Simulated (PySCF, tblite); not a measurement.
# C₄H₁₃AsB₂N₂: geometry, infrared bands and NMR shifts

Aim: predict the infrared bands and NMR shifts of C₄H₁₃AsB₂N₂ (`NBCNB([AsH2])C1CC1`).

Programs: tblite 0.8.0 and PySCF 2.14.0, with density-fitted response routines of our own. Each step states its level of theory. These are calculated values for one molecule in the gas phase, unless marked as measured. Atoms are numbered from 0 throughout.

### 1 The starting structure

22 atoms, charge 0, multiplicity 1; geometry from: force field or distance geometry start.

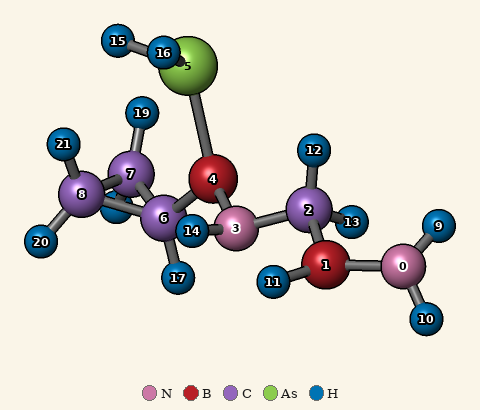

The starting geometry (nitrogen pink, boron red, carbon purple, arsenic green, hydrogen blue), atoms numbered.

### 2 Geometry optimisation with GFN2-xTB

The job: settings as JSON, then the geometry in Å.

```
{"job": {"kind": "relax", "xc": "GFN2-xTB", "basis": "xTB"}, "charge": 0, "multiplicity": 1}
N      4.552600    -0.386500     0.138300
B      3.117700    -0.243100     0.649300
C      1.886200    -0.126700    -0.339600
N      0.683600    -0.183700     0.434900
B     -0.587200    -0.083200    -0.412000
As    -1.031500     1.716900    -1.323700
C     -1.837100    -0.890800     0.101600
C     -3.174700    -0.769000    -0.555000
C     -2.888400    -0.008600     0.720600
H      4.564000    -0.352600    -0.899600
H      5.081800    -1.152300     0.554300
H      3.008800     0.289300     1.707300
H      1.975000     0.774900    -0.950300
H      1.885800    -1.041800    -0.999400
H      0.651100     0.491700     1.242100
H     -2.576700     2.007400    -1.240800
H     -0.334400     2.908500    -0.579000
H     -1.620700    -1.873800     0.550200
H     -3.880200    -1.615400    -0.405800
H     -3.320200    -0.135000    -1.441300
H     -3.312300    -0.402100     1.659700
H     -2.853800     1.095400     0.585700
```

Command:

```console
OMP_NUM_THREADS=1 python probes_run.py task.json out
```

This one command runs all jobs of the session in turn.

Log:

```text
step      E/eV     max force
  0    -701.13114    3.322
  1    -701.80611    2.257
  2    -702.30831    2.741
  3    -702.53631    1.029
  4    -702.76356    0.737
  5    -702.86573    0.859
  6    -703.00884    0.904
  7    -703.10143    0.738
  8    -703.19847    0.669
  9    -703.29260    0.704
 10    -703.38526    0.857
 11    -703.46325    0.798
 12    -703.53672    0.791
 13    -703.61740    0.777
 14    -703.66262    1.683
 15    -703.76263    0.902
 16    -703.81670    0.555
 17    -703.85423    0.459
 18    -703.88683    0.452
 19    -703.92688    0.480
 20    -703.96828    0.482
 21    -704.00949    0.428
 22    -704.04629    0.463
 23    -704.07775    0.812
 24    -704.11385    0.369
 25    -704.15451    0.348
 26    -704.17503    0.439
 27    -704.20069    0.401
 28    -704.21651    0.314
 29    -704.23115    0.213
 30    -704.24254    0.198
 31    -704.25295    0.195
 32    -704.26146    0.210
 33    -704.26737    0.182
 34    -704.27149    0.119
 35    -704.27455    0.143
 36    -704.27728    0.131
 37    -704.28006    0.141
 38    -704.28335    0.125
 39    -704.28742    0.130
 40    -704.29196    0.148
 41    -704.29619    0.161
 42    -704.30004    0.136
 43    -704.30424    0.140
 44    -704.30931    0.158
 45    -704.31447    0.152
 46    -704.31876    0.148
 47    -704.32239    0.132
 48    -704.32585    0.128
 49    -704.32883    0.127
 50    -704.33096    0.098
 51    -704.33256    0.085
 52    -704.33424    0.095
 53    -704.33629    0.117
 54    -704.33834    0.106
 55    -704.33993    0.103
 56    -704.34091    0.057
 57    -704.34153    0.055
 58    -704.34201    0.040
 59    -704.34237    0.045
 60    -704.34266    0.035
 61    -704.34295    0.043
 62    -704.34330    0.047
 63    -704.34370    0.057
 64    -704.34411    0.054
 65    -704.34444    0.044
 66    -704.34468    0.036
 67    -704.34489    0.039
 68    -704.34511    0.049
 69    -704.34537    0.043
 70    -704.34559    0.032
 71    -704.34576    0.023
 72    -704.34589    0.022
 73    -704.34602    0.032
 74    -704.34617    0.035
 75    -704.34631    0.026
 76    -704.34646    0.028
 77    -704.34664    0.034
 78    -704.34688    0.041
 79    -704.34712    0.042
 80    -704.34732    0.028
 81    -704.34746    0.033
 82    -704.34762    0.037
 83    -704.34785    0.041
 84    -704.34814    0.041
 85    -704.34846    0.044
 86    -704.34878    0.041
 87    -704.34912    0.045
 88    -704.34946    0.050
 89    -704.34977    0.042
 90    -704.35000    0.036
 91    -704.35022    0.035
 92    -704.35047    0.037
 93    -704.35076    0.049
 94    -704.35107    0.052
 95    -704.35132    0.037
 96    -704.35152    0.029
 97    -704.35167    0.031
 98    -704.35179    0.038
 99    -704.35189    0.037
100    -704.35200    0.025
101    -704.35221    0.028
102    -704.35234    0.034
103    -704.35251    0.028
104    -704.35264    0.033
105    -704.35279    0.035
106    -704.35295    0.027
107    -704.35311    0.036
108    -704.35328    0.029
109    -704.35348    0.040
110    -704.35376    0.041
111    -704.35404    0.036
112    -704.35434    0.052
113    -704.35464    0.040
114    -704.35494    0.072
115    -704.35544    0.056
116    -704.35616    0.052
117    -704.35706    0.054
118    -704.35778    0.072
119    -704.35808    0.146
120    -704.35886    0.117
121    -704.35978    0.055
122    -704.36040    0.050
123    -704.36129    0.090
124    -704.36225    0.079
125    -704.36322    0.109
126    -704.36387    0.057
127    -704.36429    0.052
128    -704.36460    0.049
129    -704.36493    0.047
130    -704.36523    0.060
131    -704.36581    0.068
132    -704.36636    0.057
133    -704.36694    0.051
134    -704.36742    0.055
135    -704.36791    0.052
136    -704.36844    0.056
137    -704.36884    0.118
138    -704.36934    0.082
139    -704.36990    0.041
140    -704.37039    0.044
141    -704.37080    0.051
142    -704.37117    0.044
143    -704.37146    0.043
144    -704.37173    0.047
145    -704.37201    0.041
146    -704.37227    0.037
147    -704.37251    0.037
148    -704.37277    0.031
149    -704.37305    0.034
150    -704.37335    0.041
151    -704.37361    0.035
152    -704.37382    0.029
153    -704.37399    0.025
154    -704.37418    0.033
155    -704.37437    0.035
156    -704.37454    0.031
157    -704.37472    0.035
158    -704.37497    0.063
159    -704.37526    0.083
160    -704.37559    0.094
161    -704.37598    0.081
162    -704.37642    0.096
163    -704.37700    0.075
164    -704.37755    0.093
165    -704.37852    0.056
166    -704.37923    0.049
167    -704.37972    0.065
168    -704.38045    0.056
169    -704.38033    0.229
170    -704.38156    0.056
171    -704.38206    0.044
172    -704.38174    0.282
173    -704.38318    0.043
174    -704.38353    0.048
175    -704.38338    0.198
176    -704.38408    0.059
177    -704.38431    0.058
178    -704.38495    0.169
179    -704.38556    0.030
180    -704.38594    0.033
181    -704.38605    0.274
182    -704.38721    0.046
183    -704.38780    0.041
184    -704.38647    0.388
185    -704.38880    0.047
186    -704.38936    0.047
187    -704.38880    0.365
188    -704.39066    0.044
189    -704.39130    0.056
190    -704.39147    0.328
191    -704.39317    0.058
192    -704.39399    0.050
193    -704.39479    0.288
194    -704.39627    0.048
195    -704.39692    0.046
196    -704.39641    0.287
197    -704.39799    0.040
198    -704.39834    0.046
199    -704.39882    0.149
200    -704.39935    0.058
201    -704.39967    0.025
202    -704.39999    0.028
203    -704.40013    0.037
204    -704.40028    0.037
205    -704.40040    0.022
206    -704.40043    0.015
207    -704.40046    0.014
208    -704.40049    0.013
209    -704.40052    0.013
210    -704.40055    0.014
211    -704.40058    0.013
212    -704.40060    0.010
213    -704.40063    0.011
214    -704.40067    0.013
215    -704.40073    0.018
216    -704.40080    0.025
217    -704.40088    0.022
218    -704.40098    0.022
219    -704.40111    0.021
220    -704.40127    0.025
221    -704.40145    0.035
222    -704.40165    0.051
223    -704.40187    0.057
224    -704.40213    0.055
225    -704.40240    0.037
226    -704.40268    0.035
227    -704.40293    0.033
228    -704.40321    0.035
229    -704.40350    0.032
230    -704.40384    0.041
231    -704.40411    0.045
232    -704.40441    0.041
233    -704.40466    0.036
234    -704.40496    0.036
235    -704.40522    0.043
236    -704.40561    0.047
237    -704.40595    0.051
238    -704.40622    0.039
239    -704.40627    0.052
240    -704.40646    0.018
241    -704.40653    0.012
242    -704.40661    0.021
243    -704.40664    0.018
244    -704.40667    0.013
245    -704.40669    0.009
```

Relaxation path: (not every step is listed)

| step | energy from step 0 (eV) | largest force (eV/Å) |
| --- | --- | --- |
| 0 | 0.0000 | 3.3224 |
| 1 | -0.6750 | 2.2566 |
| 2 | -1.1772 | 2.7406 |
| 3 | -1.4052 | 1.0292 |
| 4 | -1.6324 | 0.7374 |
| 5 | -1.7346 | 0.8593 |
| 6 | -1.8777 | 0.9038 |
| 7 | -1.9703 | 0.7375 |
| 8 | -2.0673 | 0.6687 |
| 31 | -3.1218 | 0.1951 |
| 54 | -3.2072 | 0.1059 |
| 77 | -3.2155 | 0.0339 |
| 100 | -3.2209 | 0.0254 |
| 123 | -3.2302 | 0.0899 |
| 146 | -3.2411 | 0.0375 |
| 169 | -3.2492 | 0.2293 |
| 192 | -3.2629 | 0.0496 |
| 215 | -3.2696 | 0.0181 |
| 238 | -3.2751 | 0.0385 |
| 240 | -3.2753 | 0.0181 |
| 241 | -3.2754 | 0.0122 |
| 242 | -3.2755 | 0.0213 |
| 243 | -3.2755 | 0.0181 |
| 244 | -3.2755 | 0.0134 |
| 245 | -3.2756 | 0.0091 |

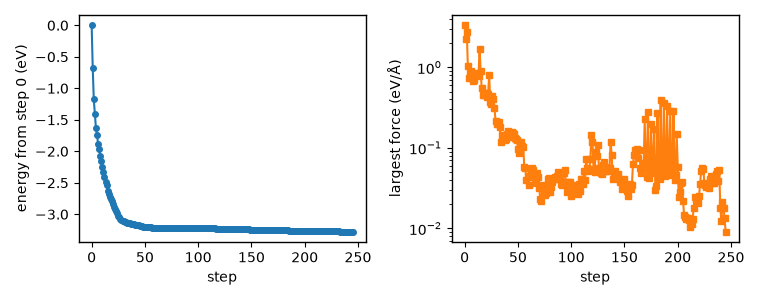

Energy and force, step by step.

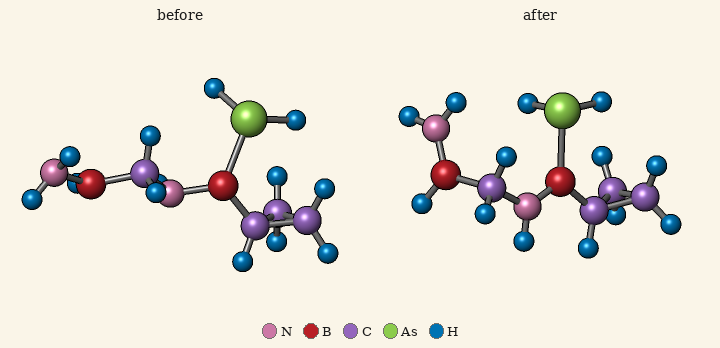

The geometry before (left) and after (right).

Close pairs (by a distance rule), those that changed most:

| bond | before (Å) | after (Å) | change (Å) |
| --- | --- | --- | --- |
| N0–B1 | 1.530 | 1.375 | -0.154 |
| N3–B4 | 1.530 | 1.382 | -0.149 |
| As5–H15 | 1.574 | 1.506 | -0.068 |
| As5–H16 | 1.569 | 1.511 | -0.058 |
| N3–H14 | 1.053 | 1.011 | -0.042 |
| C2–H13 | 1.128 | 1.095 | -0.034 |
| C2–N3 | 1.432 | 1.464 | +0.032 |
| C7–H18 | 1.112 | 1.081 | -0.031 |

The end geometry stands in the next job.

### 3 Infrared spectrum with GFN2-xTB

The job: settings as JSON, then the geometry in Å.

```
{"job": {"kind": "ir", "xc": "GFN2-xTB", "basis": "xTB"}, "charge": 0, "multiplicity": 1}
N      3.265531     0.954088     0.183043
B      2.876789    -0.340558     0.437197
C      1.978820    -1.090129    -0.654635
N      0.601169    -1.199379    -0.172221
B     -0.415900    -0.274867    -0.313193
As    -0.037623     1.443619    -1.344263
C     -1.800893    -0.643391     0.329332
C     -3.099015    -0.276011    -0.350638
C     -2.711862     0.410449     0.910918
H      3.030556     1.432537    -0.674432
H      3.790006     1.531953     0.818811
H      3.156514    -0.845671     1.457334
H      1.956955    -0.526456    -1.596525
H      2.343708    -2.094950    -0.889846
H      0.465546    -2.022507     0.398378
H     -1.396364     2.068829    -1.165788
H      0.419311     2.165607    -0.098236
H     -1.836853    -1.594927     0.858384
H     -3.912672    -0.986691    -0.328646
H     -3.039195     0.286227    -1.274423
H     -3.255627     0.179493     1.815416
H     -2.389310     1.442119     0.851615
```

Log:

```text
mode    cm-1     km/mol
  1      29.0      1.83
  2      38.8      3.29
  3      56.5      0.50
  4     114.0      4.22
  5     138.2      0.82
  6     142.6      0.08
  7     153.4      0.37
  8     219.0      0.84
  9     286.1      0.10
 10     332.6      2.93
 11     357.7      1.87
 12     401.4      1.59
 13     405.9      6.40
 14     438.3      0.20
 15     583.4      2.95
 16     650.2    230.70
 17     667.7     95.44
 18     675.5     43.84
 19     719.0     28.31
 20     788.6      0.72
 21     805.4      5.04
 22     806.7     10.64
 23     837.6     32.44
 24     860.4      6.38
 25     899.2     14.39
 26     939.9      0.25
 27     980.5     11.84
 28     999.6     10.66
 29    1023.4    148.11
 30    1044.2     49.13
 31    1061.6     14.53
 32    1063.8      1.39
 33    1082.6     73.66
 34    1091.5     30.01
 35    1118.8      0.02
 36    1163.9      0.09
 37    1182.3     19.49
 38    1252.9      1.48
 39    1271.1      6.79
 40    1310.9     23.69
 41    1358.5     11.37
 42    1385.3     89.29
 43    1438.8      0.20
 44    1455.8    162.17
 45    1472.5     26.60
 46    1483.8      2.76
 47    1538.1     98.96
 48    1842.1    798.68
 49    1880.6    753.15
 50    2620.4    156.51
 51    2894.9     71.95
 52    2936.5     71.81
 53    2970.1     84.09
 54    3038.9     25.87
 55    3046.4     38.92
 56    3071.7     31.66
 57    3084.0    103.25
 58    3406.2     13.20
 59    3438.1      1.27
 60    3500.8      0.48
```

The strongest bands and the atoms that carry them (share of the mass-weighted mode):

| cm⁻¹ | km/mol | atoms |
| --- | --- | --- |
| 650 | 230.7 | H9 37 %, H10 34 %, N0 21 % |
| 1023 | 148.1 | H16 48 %, H15 47 % |
| 1456 | 162.2 | N3 37 %, B4 26 %, H12 12 %, H14 12 % |
| 1538 | 99.0 | H9 36 %, H10 34 %, N0 22 % |
| 1842 | 798.7 | H16 99 % |
| 1881 | 753.1 | H15 99 % |
| 2620 | 156.5 | H11 92 % |
| 3084 | 103.2 | H20 50 %, H18 36 % |

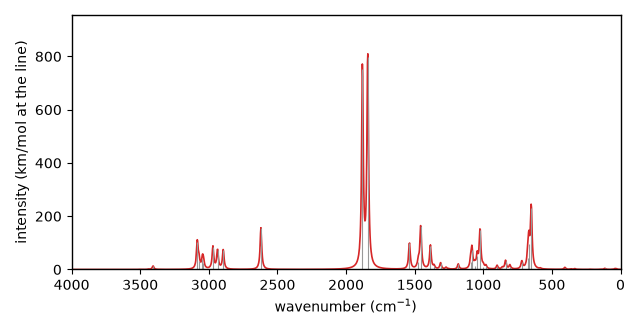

The infrared spectrum from these modes, unscaled. Lines are broadened to a width of 14 cm⁻¹ (Lorentzian).

### 4 Nuclear shieldings: PBE0/pcSseg-1

Settings changed since step 3:

```diff
@@ -1,2 +1,2 @@
-{"job": {"kind": "ir", "xc": "GFN2-xTB", "basis": "xTB"}, "charge": 0, "multiplicity": 1}
+{"job": {"kind": "nmr", "xc": "PBE0", "basis": "pcSseg-1"}, "charge": 0, "multiplicity": 1}
 N      3.265531     0.954088     0.183043
```

Method: GIAO PBE0/pcSseg-1 NMR shielding, non-relativistic, gas phase.

Log:

```text
coarse grid: 80792 points
cycle   1  E = -2554.3705845609  dE =  2.519e-01  |g| = 8.254e-01  |ddm| = 4.148e+00
cycle   2  E = -2554.3617984910  dE =  8.786e-03  |g| = 7.186e-01  |ddm| = 1.019e+00
cycle   3  E = -2554.4459346891  dE = -8.414e-02  |g| = 1.468e-01  |ddm| = 6.564e-01
cycle   4  E = -2554.4506794389  dE = -4.745e-03  |g| = 4.127e-02  |ddm| = 1.487e-01
cycle   5  E = -2554.4510119019  dE = -3.325e-04  |g| = 1.011e-02  |ddm| = 3.224e-02
cycle   6  E = -2554.4510346527  dE = -2.275e-05  |g| = 2.485e-03  |ddm| = 1.044e-02
cycle   7  E = -2554.4510359863  dE = -1.334e-06  |g| = 9.567e-04  |ddm| = 2.785e-03
final grid: 172144 points
cycle   8  E = -2554.4509210967  dE = -8.743e-08  |g| = 1.531e-03  |ddm| = 4.785e-03
cycle   9  E = -2554.4509202224  dE =  8.743e-07  |g| = 2.505e-03  |ddm| = 2.949e-03
cycle  10  E = -2554.4509216388  dE = -1.416e-06  |g| = 1.357e-04  |ddm| = 1.764e-03
cycle  11  E = -2554.4509216431  dE = -4.255e-09  |g| = 2.252e-05  |ddm| = 1.319e-04
cycle  12  E = -2554.4509216432  dE = -9.004e-11  |g| = 7.120e-06  |ddm| = 2.761e-05
converged SCF energy = -2554.4509216432

GIAO shielding tensors (ppm)
atom      isotropic    diamagn.    paramagn.     s11        s22        s33       span
  0 N      146.287     317.421    -171.134     47.954    182.094    208.815    160.861
  1 B       65.909     194.473    -128.565     30.131     47.382    120.213     90.082
  2 C      143.022     247.745    -104.723    122.540    137.227    169.298     46.757
  3 N      133.525     323.415    -189.890     31.120    179.083    190.370    159.250
  4 B       51.840     192.314    -140.474     24.856     33.403     97.260     72.404
  5 As    1967.727    2881.379    -913.652   1823.974   1969.413   2109.794    285.820
  6 C      177.963     249.618     -71.655    137.741    166.564    229.584     91.843
  7 C      181.693     256.845     -75.152    154.077    177.716    213.287     59.210
  8 C      179.552     253.249     -73.697    149.097    176.168    213.392     64.295
  9 H       27.491      32.182      -4.691     22.279     28.363     31.831      9.552
 10 H       27.244      28.584      -1.340     22.633     24.130     34.969     12.336
 11 H       26.975      29.963      -2.988     25.157     26.736     29.032      3.875
 12 H       28.482      32.401      -3.920     25.182     28.537     31.725      6.543
 13 H       28.736      29.005      -0.269     24.203     27.102     34.901     10.698
 14 H       26.863      35.122      -8.258     19.789     27.747     33.054     13.265
 15 H       30.155      32.617      -2.461     22.000     27.155     41.310     19.310
 16 H       30.002      33.422      -3.420     22.845     25.510     41.652     18.807
 17 H       31.744      33.589      -1.845     24.342     29.743     41.146     16.804
 18 H       31.131      30.926       0.206     24.867     26.387     42.140     17.272
 19 H       31.405      33.218      -1.814     23.924     31.425     38.865     14.941
 20 H       31.087      30.932       0.155     24.889     26.445     41.929     17.040
 21 H       31.225      33.450      -2.225     23.846     30.987     38.844     14.998
```

It took 1.7 min on 1 thread of Arm Neoverse N1, shared host; peak memory 1.2 GiB.

Shifts follow as δ = σ(reference) − σ, with reference shieldings (ppm) from runs at the same level and on the same kind of geometry: 1H TMS 31.72, 13C TMS 186.9, 15N NH3 267.7, 11B BF3·OEt2 100.1, 75As AsH3 1989. The references are single molecules in the gas phase, so shifts against H2O, NH3, PH3, H3PO4 or CFCl3 are not on the usual liquid scales and can be off by tens of ppm. Shifts against hydride references such as AlH4− lie on their own scale. Atoms listed in one row are averaged.

| atoms | environment | σ (ppm) | δ (ppm) |
| --- | --- | --- | --- |
| C2 | sp3 CH2 bonded to B and N | 143.0 | 43.9 |
| C6 | three-membered-ring carbon | 178.0 | 9.0 |
| C7, C8 | three-membered-ring carbon | 180.6 | 6.3 |
| H14 | hydrogen on a nitrogen bonded to C, B | 26.86 | 4.85 |
| H11 | hydrogen on a boron bonded to C, N | 26.97 | 4.74 |
| H9, H10 | hydrogen on a nitrogen bonded to B | 27.37 | 4.35 |
| H12, H13 | hydrogen on an sp3 CH2 bonded to B and N | 28.61 | 3.11 |
| H15, H16 | hydrogen on an arsenic bonded to B | 30.08 | 1.64 |
| H18, H20 | hydrogen on a three-membered-ring carbon | 31.11 | 0.61 |
| H19, H21 | hydrogen on a three-membered-ring carbon | 31.32 | 0.40 |
| H17 | hydrogen on a three-membered-ring carbon | 31.74 | -0.03 |
| N3 | nitrogen bonded to C, B, H | 133.5 | 134.2 |
| N0 | nitrogen bonded to B, 2 H | 146.3 | 121.4 |
| B4 | boron bonded to C, As, N | 51.8 | 48.2 |
| B1 | boron bonded to C, N, H | 65.9 | 34.2 |
| As5 | arsenic bonded to B, 2 H | 1968 | 21 |

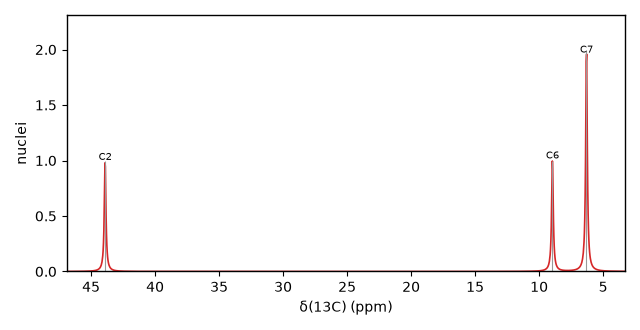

13C lines at the computed shifts, without couplings. Lines are broadened to a width of 0.15 ppm (Lorentzian).

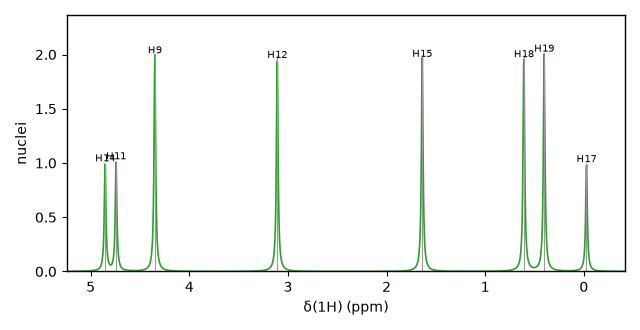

1H lines at the computed shifts, without couplings. Lines are broadened to a width of 0.02 ppm (Lorentzian).

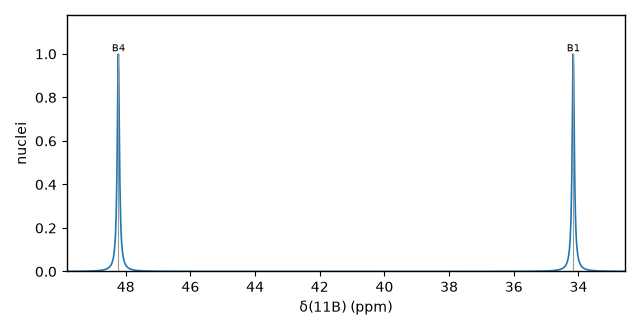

11B lines at the computed shifts, without couplings. Lines are broadened to a width of 0.08 ppm (Lorentzian).

Charges from the same density, by scheme (e):

| atoms | Mulliken | IAO | Hirshfeld | ESP fit |
| --- | --- | --- | --- | --- |
| N0 | -0.44 | -0.51 | -0.22 | -0.76 |
| B1 | 0.28 | 0.12 | 0.13 | 0.17 |
| C2 | -0.22 | -0.29 | -0.09 | 0.09 |
| N3 | -0.50 | -0.33 | -0.16 | -0.81 |
| B4 | 0.56 | 0.06 | 0.10 | 0.77 |
| As5 | -0.36 | 0.03 | 0.03 | -0.40 |
| C6 | -0.45 | -0.26 | -0.12 | -0.50 |
| C7, C8 | -0.21 | -0.28 | -0.09 | -0.29 |

Mulliken charges:

N0 -0.44; B1 0.28; C2 -0.22; N3 -0.50; B4 0.56; As5 -0.36; C6 -0.45; C7 -0.21; C8 -0.21; H9 0.20; H10 0.20; H11 0.00; H12 0.12; H13 0.12; H14 0.20; H15 0.05; H16 0.06; H17 0.11; H18 0.13; H19 0.13; H20 0.13; H21 0.12

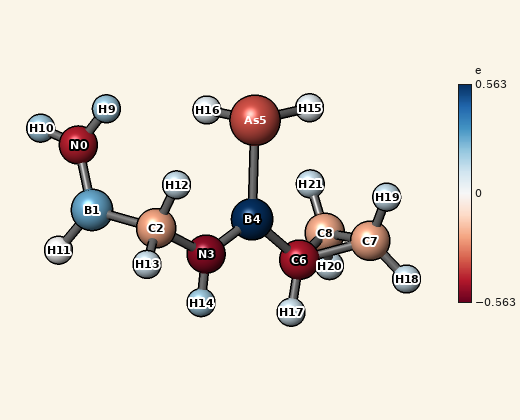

Mulliken charges, as colours on the atoms.

Mayer bond orders: N0–B1 1.42, B1–C2 0.94, C2–N3 0.93, N3–B4 1.34, B4–As5 0.92, B4–C6 0.92, C6–C7 0.95, C7–C8 0.98, C8–C6 0.95.

Ring of atoms C6, C7, C8: NICS(0) -44.5, NICS(1) -8.9, NICS(1)zz -27.3 ppm (means of both faces).

In rings of three or four atoms NICS is ruled by the nearby σ bonds, so it says little on aromaticity.

### 5 Outcome

```
                                                               quantity                                                value
                              strongest single infrared mode (GFN2-xTB)                                1842 cm⁻¹, 799 km/mol
                                           zero-point energy (GFN2-xTB)                                       108.4 kcal/mol
13C shifts against TMS (PBE0/pcSseg-1, means over atoms taken as alike)                                   43.9, 9.0, 6.3 ppm
 1H shifts against TMS (PBE0/pcSseg-1, means over atoms taken as alike)  4.85, 4.74, 4.35, 3.11, 1.64, 0.61, 0.40, -0.03 ppm
                                 15N shifts against NH3 (PBE0/pcSseg-1)                                     134.2, 121.4 ppm
                            11B shifts against BF3·OEt2 (PBE0/pcSseg-1)                                       48.2, 34.2 ppm
                               75As shifts against AsH3 (PBE0/pcSseg-1)                                               21 ppm
```

**Reading.** The optimisation took 245 steps and gained 3.276 eV; among the close pairs (by a distance rule), N0–B1 changed most, from 1.530 to 1.375 Å. All 60 modes are real, so the xTB geometry is a minimum. The strongest single mode, at 1842 cm⁻¹, moves mainly H16. GFN2-xTB is a fitted tight-binding method: band positions and strengths are rough. Its intensities can rank the bands wrongly. At PBE0/pcSseg-1: Shielding is most anisotropic at As5 (span 286 ppm, paramagnetic term -914 ppm). Spin-orbit coupling is left out, which matters for shieldings and couplings at and beside the heavy atoms.
